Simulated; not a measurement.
# Geometry relaxation of Si$_{3}$O$_{3}$ (charge +1)

Si$_{3}$O$_{3}$, charge +1, multiplicity 2, SMILES O1[Si]O[Si+]O[Si]1, computed with UHF/6-31G*.

Figures and captions count atoms from 1; the log counts them from 0 in places.

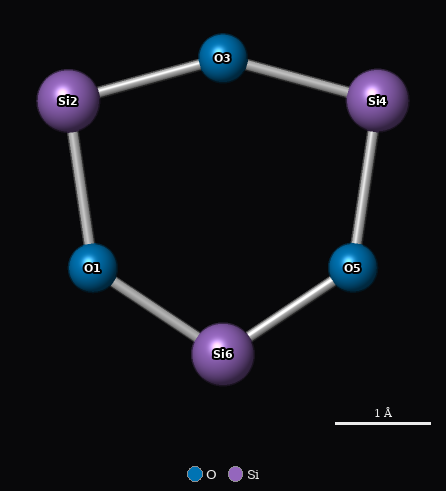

Fig. 1: The structure as given in the input (ball-and-stick view, seen on its broad side; atoms are numbered from 1 in the order of the input). Bond lengths as drawn: O–Si 1.65 to 1.78 Å.

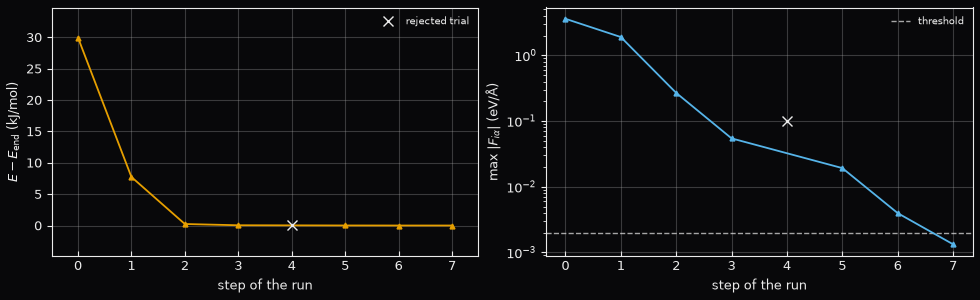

Fig. 2: Progress of the relaxation, step by step (the first geometry is step 0 here and step 1 in the log).

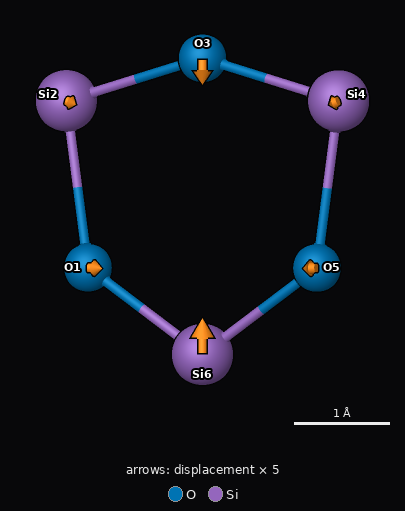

Fig. 3: The starting structure with the displacements as orange arrows, magnified 5 times (ball-and-stick view, seen at a tilt). The two geometries are laid on each other by the best rigid fit. The atom that moves furthest after the best rigid fit is Si6 (0.082 Å). Largest moves by element: Si 0.082 Å, O 0.060 Å. Distances before and after: O1–Si6 1.648 → 1.571 Å, O3–Si4 1.693 → 1.654 Å, O1–Si2 1.778 → 1.772 Å. Among the angles that change: O1–Si6–O5 112.8° → 116.4°, Si2–O3–Si4 149.4° → 152.3°. The energy falls by 30.0 kJ/mol in 7 geometry steps. The largest force component goes from 3.6 to 0.0013 eV/Å. The line search rejected the trial step at point 4 (counted from 0) and went back. (Atoms are counted from 1 in the order of the input.)

The input that produced these results follows, with the program's output.

The input
```yaml
crystal:
  periodic: [false, false, false]
  atoms:
    - { symbol: O, position_ang: [-1.2950675, -0.92212814, 0.01541422] }
    - { symbol: Si, position_ang: [-1.70105548, 0.79454451, 0.23732388] }
    - { symbol: O, position_ang: [-0.11813559, 1.38964645, 0.16047144] }
    - { symbol: Si, position_ang: [1.54009766, 1.09958463, -0.01815527] }
    - { symbol: O, position_ang: [1.42997529, -0.66563381, -0.19938008] }
    - { symbol: Si, position_ang: [0.14412563, -1.69593364, -0.19640419] }
magnetization:
  spin_polarized: true
  initial_magnetization: 1
total_charge: 1
basis:
  gaussian: { orbitals: "6-31G*" }
hamiltonian:
  xc: hf
relax:
  f_tol: 0.002
  max_steps: 150
```

Launched with:
```bash
dft run input.yaml --threads 4 --pin off --max-ram 10240MiB --backend cpu --events-out ev --progress --plain --runs-dir out
```

Output
```
The last accepted step is kept in [file] (removed where the run ends without a failure and the disk answers)
Engine: dft, x86_64-unknown-linux-gnu
Functional definition: HF
  exchange = exact_x
  correlation = 0
935 factors; integrals over basis functions are off by at most 2.8e-4 eV
mean field evaluation 1: about -29680.8712 eV, gradient 5.8e1 eV
mean field evaluation 2: about -29680.9539 eV, gradient 5.8e1 eV
mean field evaluation 4: about -29693.7954 eV, gradient 3.4e0 eV
mean field evaluation 8: about -29694.0511 eV, gradient 4.0e-1 eV
mean field evaluation 16: about -29694.0563 eV, gradient 1.3e-5 eV
mean field evaluation 32: about -29694.0550 eV, gradient 5.4e-2 eV
mean field evaluation 64: about -29691.8879 eV, gradient 6.8e0 eV
mean field evaluation 96: about -29693.8677 eV, gradient 1.2e0 eV
mean field evaluation 128: about -29694.0481 eV, gradient 1.4e-1 eV
mean field evaluation 160: about -29684.8165 eV, gradient 3.5e1 eV
mean field evaluation 192: about -29680.4798 eV, gradient 8.3e0 eV
mean field -29694.05625706 eV, -1091.2364400928 hartree, gradient 6.5e-6 eV, S^2 0.758403; 1 other end points of the search recorded, 0 dependent functions left out
the calculation of the forces begins
reference -29694.05625706 eV, -1091.2364400928 hartree; 33, 32 occupied and 69, 70 virtual orbitals, 935 factors
relax step   1: F+E_penalty+E_count = -29694.05625706 eV  Δ(F+E_penalty+E_count) = +0.000e0 eV  max|allowed force component| = 3.609e0 eV/Å  Δτ_max = 0.0000 Å  (284 SCF iters, accepted)
these checks for a lower state are left out or cut short: starts, cluster_reference, orbital_swaps, neighbouring_geometries, increment
935 factors; integrals over basis functions are off by at most 3.0e-4 eV
mean field -29694.28655331 eV, -1091.2449033237 hartree, gradient 7.2e-7 eV, S^2 0.756882; 1 other end points of the search recorded, 0 dependent functions left out
the calculation of the forces begins
reference -29694.28655331 eV, -1091.2449033237 hartree; 33, 32 occupied and 69, 70 virtual orbitals, 935 factors
relax step   2: F+E_penalty+E_count = -29694.28655331 eV  Δ(F+E_penalty+E_count) = -2.303e-1 eV  max|allowed force component| = 1.903e0 eV/Å  Δτ_max = 0.0418 Å  (133 SCF iters, accepted)
these checks for a lower state are left out or cut short: starts, cluster_reference, orbital_swaps, neighbouring_geometries, increment
935 factors; integrals over basis functions are off by at most 3.3e-4 eV
mean field evaluation 224: about -29694.3642 eV, gradient 5.1e-7 eV
mean field -29694.36424478 eV, -1091.2477584326 hartree, gradient 5.5e-7 eV, S^2 0.755727; 1 other end points of the search recorded, 0 dependent functions left out
the calculation of the forces begins
reference -29694.36424478 eV, -1091.2477584326 hartree; 33, 32 occupied and 69, 70 virtual orbitals, 935 factors
relax step   3: F+E_penalty+E_count = -29694.36424478 eV  Δ(F+E_penalty+E_count) = -7.769e-2 eV  max|allowed force component| = 2.686e-1 eV/Å  Δτ_max = 0.0389 Å  (129 SCF iters, accepted)
these checks for a lower state are left out or cut short: starts, cluster_reference, orbital_swaps, neighbouring_geometries, increment
935 factors; integrals over basis functions are off by at most 3.3e-4 eV
mean field -29694.36631173 eV, -1091.2478343915 hartree, gradient 5.3e-6 eV, S^2 0.755863; 1 other end points of the search recorded, 0 dependent functions left out
the calculation of the forces begins
reference -29694.36631173 eV, -1091.2478343915 hartree; 33, 32 occupied and 69, 70 virtual orbitals, 935 factors
relax step   4: F+E_penalty+E_count = -29694.36631173 eV  Δ(F+E_penalty+E_count) = -2.067e-3 eV  max|allowed force component| = 5.453e-2 eV/Å  Δτ_max = 0.0048 Å  (85 SCF iters, accepted)
these checks for a lower state are left out or cut short: starts, cluster_reference, orbital_swaps, neighbouring_geometries, increment
935 factors; integrals over basis functions are off by at most 3.3e-4 eV
mean field evaluation 256: about -29692.0534 eV, gradient 4.7e-1 eV
mean field -29694.36615716 eV, -1091.2478287112 hartree, gradient 6.0e-6 eV, S^2 0.755861; 1 other end points of the search recorded, 0 dependent functions left out
the calculation of the forces begins
reference -29694.36615716 eV, -1091.2478287112 hartree; 33, 32 occupied and 69, 70 virtual orbitals, 935 factors
relax step   5: F+E_penalty+E_count = -29694.36615716 eV  Δ(F+E_penalty+E_count) = +1.546e-4 eV  max|allowed force component| = 9.883e-2 eV/Å  Δτ_max = 0.0076 Å  (78 SCF iters, rejected (line search))
these checks for a lower state are left out or cut short: starts, cluster_reference, orbital_swaps, neighbouring_geometries, increment
935 factors; integrals over basis functions are off by at most 3.3e-4 eV
mean field -29694.36665099 eV, -1091.2478468593 hartree, gradient 5.8e-6 eV, S^2 0.755871; 1 other end points of the search recorded, 0 dependent functions left out
the calculation of the forces begins
reference -29694.36665099 eV, -1091.2478468593 hartree; 33, 32 occupied and 69, 70 virtual orbitals, 935 factors
relax step   6: F+E_penalty+E_count = -29694.36665099 eV  Δ(F+E_penalty+E_count) = -3.393e-4 eV  max|allowed force component| = 1.923e-2 eV/Å  Δτ_max = 0.0037 Å  (78 SCF iters, accepted)
these checks for a lower state are left out or cut short: starts, cluster_reference, orbital_swaps, neighbouring_geometries, increment
935 factors; integrals over basis functions are off by at most 3.3e-4 eV
mean field -29694.36672138 eV, -1091.2478494462 hartree, gradient 2.5e-6 eV, S^2 0.755873; 1 other end points of the search recorded, 0 dependent functions left out
the calculation of the forces begins
reference -29694.36672138 eV, -1091.2478494462 hartree; 33, 32 occupied and 69, 70 virtual orbitals, 935 factors
relax step   7: F+E_penalty+E_count = -29694.36672138 eV  Δ(F+E_penalty+E_count) = -7.039e-5 eV  max|allowed force component| = 3.968e-3 eV/Å  Δτ_max = 0.0028 Å  (80 SCF iters, accepted)
these checks for a lower state are left out or cut short: starts, cluster_reference, orbital_swaps, neighbouring_geometries, increment
935 factors; integrals over basis functions are off by at most 3.3e-4 eV
mean field evaluation 288: about -29694.2417 eV, gradient 3.2e-1 eV
mean field -29694.36672228 eV, -1091.2478494790 hartree, gradient 2.9e-7 eV, S^2 0.755873; 1 other end points of the search recorded, 0 dependent functions left out
the calculation of the forces begins
reference -29694.36672228 eV, -1091.2478494790 hartree; 33, 32 occupied and 69, 70 virtual orbitals, 935 factors
relax step   8: F+E_penalty+E_count = -29694.36672228 eV  Δ(F+E_penalty+E_count) = -8.945e-7 eV  max|allowed force component| = 1.331e-3 eV/Å  Δτ_max = 0.0002 Å  (108 SCF iters, accepted)
935 factors; integrals over basis functions are off by at most 3.3e-4 eV
mean field evaluation 320: about -29694.3667 eV, gradient 1.8e-6 eV
mean field evaluation 352: about -29694.3629 eV, gradient 7.3e-2 eV
mean field evaluation 384: about -29694.3593 eV, gradient 1.1e-1 eV
mean field evaluation 416: about -29694.3580 eV, gradient 1.3e-1 eV
mean field evaluation 448: about -29694.3580 eV, gradient 1.4e-1 eV
mean field -29694.36672228 eV, -1091.2478494790 hartree, gradient 2.9e-7 eV, S^2 0.755873; 3 other end points of the search recorded, 0 dependent functions left out
the calculation of the forces begins
reference -29694.36672228 eV, -1091.2478494790 hartree; 33, 32 occupied and 69, 70 virtual orbitals, 935 factors
Total energy: -29694.36672228 eV, -1091.2478494790 hartree
Atom 0 at    -1.257968    -0.920085     0.012334 Å, force     0.000668     0.000660     0.000009 eV/Å
Atom 1 at    -1.673619     0.787853     0.234046 Å, force    -0.001257    -0.000551     0.000035 eV/Å
Atom 2 at    -0.113044     1.329932     0.153753 Å, force     0.000014    -0.000180     0.000011 eV/Å
Atom 3 at     1.514180     1.087868    -0.017228 Å, force     0.001331    -0.000314    -0.000170 eV/Å
Atom 4 at     1.393146    -0.670580    -0.196636 Å, force    -0.000768     0.000531     0.000123 eV/Å
Atom 5 at     0.137245    -1.614907    -0.186999 Å, force     0.000012    -0.000146    -0.000008 eV/Å
Dipole moment:     0.051268    -0.603211    -0.069804 e Å
```

Trajectory as extended XYZ (Å, eV, eV/Å), 8 frames, from step=1 to step=8
```
6
Properties=species:S:1:pos:R:3:forces:R:3 step=1 energy=-29694.05626
O    -1.2951   -0.9221    0.0154    2.3426  -1.1797  -0.3359
Si   -1.7011    0.7945    0.2373    1.1771   0.1350  -0.0907
O    -0.1181    1.3896    0.1605    0.0751  -0.8790  -0.1008
Si    1.5401    1.0996   -0.0182   -1.1818  -0.0870   0.0952
O     1.4300   -0.6656   -0.1994   -2.1062  -1.5986   0.0147
Si    0.1441   -1.6959   -0.1964   -0.3068   3.6094   0.4176
6
Properties=species:S:1:pos:R:3:forces:R:3 step=2 energy=-29694.28655
O    -1.2753   -0.9196    0.0139    1.3197  -0.7023  -0.1934
Si   -1.6856    0.7873    0.2351    0.5730   0.1834  -0.0315
O    -0.1160    1.3643    0.1576    0.0446  -0.5202  -0.0597
Si    1.5261    1.0896   -0.0180   -0.5953   0.0736   0.0607
O     1.4101   -0.6669   -0.1977   -1.1802  -0.9378   0.0036
Si    0.1406   -1.6546   -0.1916   -0.1618   1.9034   0.2204
6
Properties=species:S:1:pos:R:3:forces:R:3 step=3 energy=-29694.36425
O    -1.2498   -0.9192    0.0117   -0.2663   0.0702   0.0313
Si   -1.6703    0.7850    0.2335   -0.0555   0.0585   0.0112
O    -0.1137    1.3371    0.1545    0.0040  -0.0467  -0.0052
Si    1.5114    1.0844   -0.0173    0.0447   0.0680   0.0033
O     1.3850   -0.6712   -0.1960    0.2502   0.1187  -0.0094
Si    0.1373   -1.6161   -0.1872    0.0229  -0.2686  -0.0311
6
Properties=species:S:1:pos:R:3:forces:R:3 step=4 energy=-29694.36631
O    -1.2546   -0.9193    0.0121   -0.0251  -0.0295  -0.0009
Si   -1.6721    0.7865    0.2338   -0.0054   0.0390   0.0046
O    -0.1136    1.3363    0.1544    0.0047  -0.0545  -0.0062
Si    1.5130    1.0862   -0.0173   -0.0013   0.0395   0.0043
O     1.3897   -0.6705   -0.1963    0.0297  -0.0244  -0.0053
Si    0.1376   -1.6192   -0.1875   -0.0025   0.0300   0.0035
6
Properties=species:S:1:pos:R:3:forces:R:3 step=5 energy=-29694.36616 accepted=F
O    -1.2574   -0.9220    0.0121   -0.0573   0.0818   0.0139
Si   -1.6753    0.7908    0.2345    0.0587  -0.0892  -0.0149
O    -0.1129    1.3288    0.1536   -0.0021   0.0248   0.0029
Si    1.5153    1.0910   -0.0170   -0.0427  -0.0988  -0.0069
O     1.3929   -0.6725   -0.1968    0.0426   0.0913   0.0060
Si    0.1373   -1.6160   -0.1871    0.0008  -0.0098  -0.0011
6
Properties=species:S:1:pos:R:3:forces:R:3 step=6 energy=-29694.36665
O    -1.2564   -0.9200    0.0122   -0.0129  -0.0043   0.0007
Si   -1.6730    0.7877    0.2340   -0.0033   0.0026   0.0005
O    -0.1133    1.3327    0.1540    0.0016  -0.0190  -0.0021
Si    1.5136    1.0876   -0.0172    0.0028   0.0032   0.0000
O     1.3916   -0.6708   -0.1965    0.0135  -0.0018  -0.0014
Si    0.1374   -1.6172   -0.1873   -0.0016   0.0192   0.0022
6
Properties=species:S:1:pos:R:3:forces:R:3 step=7 energy=-29694.36672
O    -1.2578   -0.9200    0.0123   -0.0021  -0.0006   0.0001
Si   -1.6737    0.7879    0.2341    0.0040  -0.0016  -0.0005
O    -0.1130    1.3299    0.1537   -0.0001   0.0012   0.0002
Si    1.5143    1.0879   -0.0172   -0.0036  -0.0023   0.0000
O     1.3930   -0.6705   -0.1966    0.0022  -0.0002  -0.0002
Si    0.1373   -1.6151   -0.1870   -0.0003   0.0034   0.0004
6
Properties=species:S:1:pos:R:3:forces:R:3 step=8 energy=-29694.36672
O    -1.2580   -0.9201    0.0123    0.0007   0.0007   0.0000
Si   -1.6736    0.7879    0.2340   -0.0013  -0.0006   0.0000
O    -0.1130    1.3299    0.1538    0.0000  -0.0002   0.0000
Si    1.5142    1.0879   -0.0172    0.0013  -0.0003  -0.0002
O     1.3931   -0.6706   -0.1966   -0.0008   0.0005   0.0001
Si    0.1372   -1.6149   -0.1870    0.0000  -0.0001   0.0000
```

Summary

- outcome: converged
- total energy: −29694.3667 eV
- ⟨S²⟩: 0.756
- SCF solution under orbital rotations: stable
- largest force (length of the vector) at the end: 0.001 eV/Å
- hardware: 4 threads of Intel Xeon (Sapphire Rapids), 64 GiB of memory available, shared host
- wall time: 19 s (CPU time 65 s)
- peak memory: 0.37 GiB
